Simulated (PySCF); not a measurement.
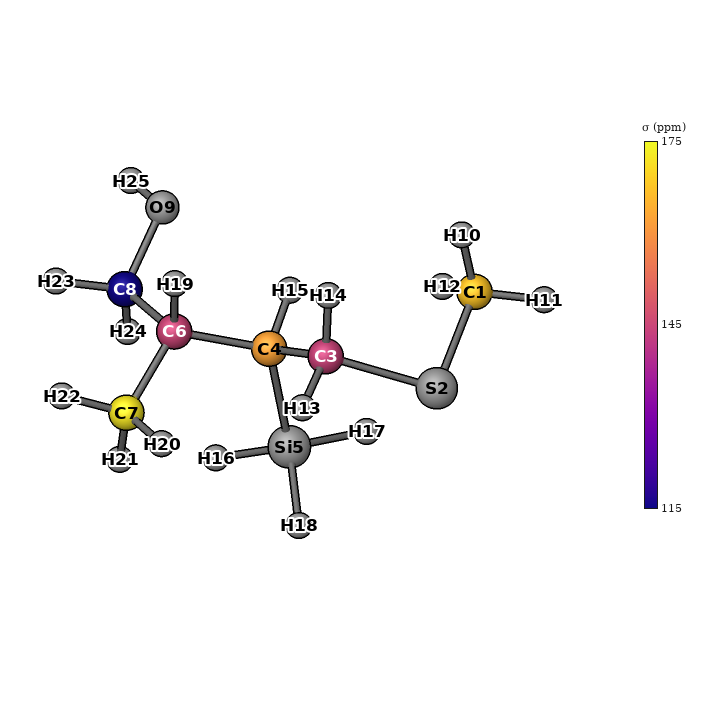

Atoms are coloured by their isotropic NMR shieldings (C only, the others grey). Computed geometry: GFN2-xTB optimisation. No frequency run is at hand to confirm it as a minimum. Method: GIAO PBE0/pcSseg-1 NMR shielding, non-relativistic, gas phase (PySCF 2.14.0).

List the isotropic NMR shieldings of the C atoms.

```tsv
atom	σ (ppm)
C1	167.6
C3	144.5
C4	162.5
C6	145.1
C7	172.5
C8	115.3
```

The geometry is semi-empirical. Around Si such bond lengths and angles can be off by a tenth of an ångström or more and by several degrees, and values that hang on the shape move with them.

Timing: the PBE0/pcSseg-1 NMR shielding run behind this (25 atoms in its input) took 64 s on one thread of Arm Neoverse V1, with a peak memory of 1.2 GiB. The host was shared with other jobs.
